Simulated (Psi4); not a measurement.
**CH2F2O (SMILES OC(F)F) at B2PLYP/6-31G(d) (density fitting, density fitting for correlation, spherical functions, sweep point 7)**

Aim: the vertical singlet–triplet gap of CH2F2O at B2PLYP/6-31G* (density fitting, density fitting for correlation, spherical functions, sweep point 7), from 2 runs. 

The calculation is run with Psi4 1.11.

4 further runs of the same task are left out: 4 set aside as unsound or not needed.

### 1 Starting point

The species is CH2F2O (6 atoms), meant as a singlet with charge 0. SMILES: `OC(F)F`. The coordinates come from a PBE0-D4/def2-TZVP relaxation. This is one conformer, not always the lowest.

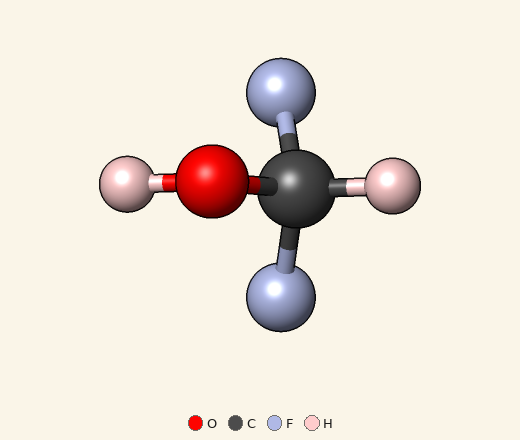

The structure, seen from a chosen angle (oxygen red, carbon dark grey, fluorine light blue, hydrogen pink).

### 2 A single-point energy at B2PLYP/6-31G(d) (density fitting, density fitting for correlation, spherical functions, sweep point 7)

run.py reads:

```python
import psi4

psi4.set_memory(1600000000)
psi4.set_num_threads(1)
psi4.set_output_file('output.dat', False)

geom = psi4.geometry("""
0 1
O      0.095100     0.985600    -0.438500
C      0.060600    -0.137800     0.302200
F      0.876300    -1.092500    -0.208200
F     -1.179700    -0.684300     0.315100
H     -0.176600     0.772900    -1.340300
H      0.366200     0.092100     1.323500
symmetry c1
""")

options = {'basis': '6-31G*', 'puream': True, 'scf_type': 'df', 'num_frozen_docc': 4, 'dft_radial_points': 150, 'dft_spherical_points': 974}
psi4.set_options(options)

energy_value, wavefunction = psi4.energy("b2plyp", return_wfn=True)
print(f'b2plyp energy: {energy_value:.10f} Eh')
for k, v in sorted(psi4.core.scalar_variables().items()):
    print(f'{k:45s} {v:18.10f}')
```

The run is started by

```bash
$ python run.py
```

output.dat:

```text
[...]
  Running in c1 symmetry.
[...]
  Nuclear repulsion =  134.988354426899463
[...]
  Multiplicity = 1
[...]
  Nalpha       = 17
  Nbeta        = 17
[...]
    Number of basis functions: 60
[...]
   @DF-RKS iter   1:  -313.63475326000122   -3.48135e-01   8.94864e-03 DIIS/ADIIS
[...]
   @DF-RKS iter   8:  -313.73602673533316   -1.80524e-08   3.69662e-07 DIIS
[...]
    Orbital Energies [Eh]
    ---------------------
    Doubly Occupied:
       1A    -25.374298     2A    -25.374266     3A    -19.782141
       4A    -10.840959     5A     -1.434364     6A     -1.362579
       7A     -1.222347     8A     -0.807785     9A     -0.683335
      10A     -0.647853    11A     -0.645858    12A     -0.552680
      13A     -0.524482    14A     -0.491567    15A     -0.473790
      16A     -0.459198    17A     -0.422837
[...]
  @DF-RKS Final Energy:  -313.73602673533316
   => Energetics <=
    Nuclear Repulsion Energy =            134.9883544268994626
    One-Electron Energy =                -702.9476139120520202
    Two-Electron Energy =                 271.3375844206690317
    DFT Exchange-Correlation Energy =     -17.1143516708496399
    Empirical Dispersion Energy =           0.0000000000000000
    VV10 Nonlocal Energy =                  0.0000000000000000
    Total Energy =                       -313.7360267353331551
[...]
 Multipole Moments:
 ------------------------------------------------------------------------------------
     Multipole            Electronic (a.u.)      Nuclear  (a.u.)        Total (a.u.)
 ------------------------------------------------------------------------------------
 L = 1.  Multiply by 2.5417464519 to convert [e a0] to [Debye]
 Dipole X            :         -0.4647062            0.4640744           -0.0006318
 Dipole Y            :         -2.2717365            2.4898762            0.2181396
 Dipole Z            :         -0.0535785           -0.1188417           -0.1724202
 Magnitude           :                                                    0.2780540
[...]
```

The script printed:

```text
b2plyp energy: -313.9443900406 Eh
B2PLYP DOUBLE-HYBRID CORRECTION ENERGY             -0.2083633053
B2PLYP TOTAL ENERGY                              -313.9443900406
CURRENT ENERGY                                   -313.9443900406
CURRENT REFERENCE ENERGY                         -313.7360267353
DD SOLVATION ENERGY                                 0.0000000000
DFT FUNCTIONAL TOTAL ENERGY                      -313.7360267353
DFT TOTAL ENERGY                                 -313.9443900406
DFT VV10 ENERGY                                     0.0000000000
DFT XC ENERGY                                     -17.1143516708
DOUBLE-HYBRID CORRECTION ENERGY                    -0.2083633053
GRID ELECTRONS ALPHA                               16.9999999924
GRID ELECTRONS BETA                                16.9999999924
GRID ELECTRONS TOTAL                               33.9999999848
NUCLEAR REPULSION ENERGY                          134.9883544269
ONE-ELECTRON ENERGY                              -702.9476139121
PCM POLARIZATION ENERGY                             0.0000000000
PE ENERGY                                           0.0000000000
SCF ITERATION ENERGY                             -313.7360267353
SCF ITERATIONS                                      8.0000000000
SCF TOTAL ENERGY                                 -313.7360267353
TWO-ELECTRON ENERGY                               271.3375844207
XC GRID RADIAL POINTS                             150.0000000000
XC GRID SPHERICAL POINTS                          974.0000000000
XC GRID TOTAL POINTS                           825363.0000000000
```

It took 19 s on 1 thread of Intel Xeon Platinum 8488C (Sapphire Rapids), shared host; peak memory 0.92 GiB.

### 3 The triplet, same level

ch2f2o.py reads:

```python
import psi4

psi4.set_memory('1600 MB')
psi4.set_num_threads(1)
psi4.core.set_output_file('output.dat', False)

m = psi4.geometry("""
0 3
O      0.095100     0.985600    -0.438500
C      0.060600    -0.137800     0.302200
F      0.876300    -1.092500    -0.208200
F     -1.179700    -0.684300     0.315100
H     -0.176600     0.772900    -1.340300
H      0.366200     0.092100     1.323500
symmetry c1
""")

psi4.set_options({
    'basis': '6-31G*',
    'reference': 'uks',
    'puream': True,
    'scf_type': 'df',
    'num_frozen_docc': 4,
    'dft_radial_points': 150,
    'dft_spherical_points': 974,
    'maxiter': 150,
})

e_tot = psi4.energy('b2plyp')
print('E =', round(e_tot, 9))
```

The run is started by

```bash
$ python ch2f2o.py
```

output.dat:

```text
[...]
  Running in c1 symmetry.
[...]
  Nuclear repulsion =  134.988354426899463
[...]
  Multiplicity = 3
[...]
  Nalpha       = 18
  Nbeta        = 16
[...]
    Number of basis functions: 60
[...]
   @DF-UKS iter   1:  -313.10734724770958    1.79271e-01   1.03851e-02 ADIIS/DIIS
[...]
   @DF-UKS iter  26:  -313.28654232046745    1.43300e-07   9.60231e-07 DIIS
[...]
   @S^2 Observed:                2.008819473E+00
[...]
    Orbital Energies [Eh]
    ---------------------
    Alpha Occupied:
       1A    -25.473129     2A    -25.473097     3A    -19.836074
       4A    -10.902934     5A     -1.520142     6A     -1.451369
       7A     -1.277632     8A     -0.903654     9A     -0.766407
      10A     -0.728450    11A     -0.717684    12A     -0.632797
      13A     -0.611302    14A     -0.574415    15A     -0.573025
      16A     -0.541872    17A     -0.474003    18A     -0.025991
    Alpha Virtual:
      19A      0.088789    20A      0.179527    21A      0.204853
      22A      0.300188    23A      0.522389    24A      0.528336
      25A      0.606305    26A      0.730652    27A      0.801542
[...]
  @DF-UKS Final Energy:  -313.28654232046745
   => Energetics <=
    Nuclear Repulsion Energy =            134.9883544268994626
    One-Electron Energy =                -700.3814441943441125
    Two-Electron Energy =                 269.1456763311865643
    DFT Exchange-Correlation Energy =     -17.0391288842094077
    Empirical Dispersion Energy =           0.0000000000000000
    VV10 Nonlocal Energy =                  0.0000000000000000
    Total Energy =                       -313.2865423204674471
[...]
 Multipole Moments:
 ------------------------------------------------------------------------------------
     Multipole            Electronic (a.u.)      Nuclear  (a.u.)        Total (a.u.)
 ------------------------------------------------------------------------------------
 L = 1.  Multiply by 2.5417464519 to convert [e a0] to [Debye]
 Dipole X            :         -0.4674781            0.4640744           -0.0034038
 Dipole Y            :         -2.9208115            2.4898762           -0.4309353
 Dipole Z            :          0.4421180           -0.1188417            0.3232763
 Magnitude           :                                                    0.5387248
[...]
```

The script printed:

```text
E = -313.515654179
```

Run time: 60 s. Hardware: 1 thread of Intel Xeon Platinum 8488C (Sapphire Rapids), shared host; peak memory 0.94 GiB.

### 4 Summary of results

At B2PLYP/6-31G* (density fitting, density fitting for correlation, spherical functions, sweep point 7), 4 core orbitals frozen:

| quantity | value |
| --- | --- |
| singlet: total energy | -313.94439 Eh |
| singlet: HOMO energy (SCF part's orbitals) | -11.51 eV |
| singlet: LUMO energy (SCF part's orbitals) | 3.59 eV |
| singlet: HOMO–LUMO gap (SCF part's orbitals) | 15.09 eV |
| triplet: total energy | -313.51565 Eh |
| triplet: HOMO energy (SCF part's orbitals) (highest over α and β) | -0.71 eV |
| triplet: ⟨S²⟩ | 2.009 |
| vertical energy of the triplet above the singlet | 11.666 eV |

At this shape the triplet lies 11.67 eV (1126 kJ/mol) above the singlet.
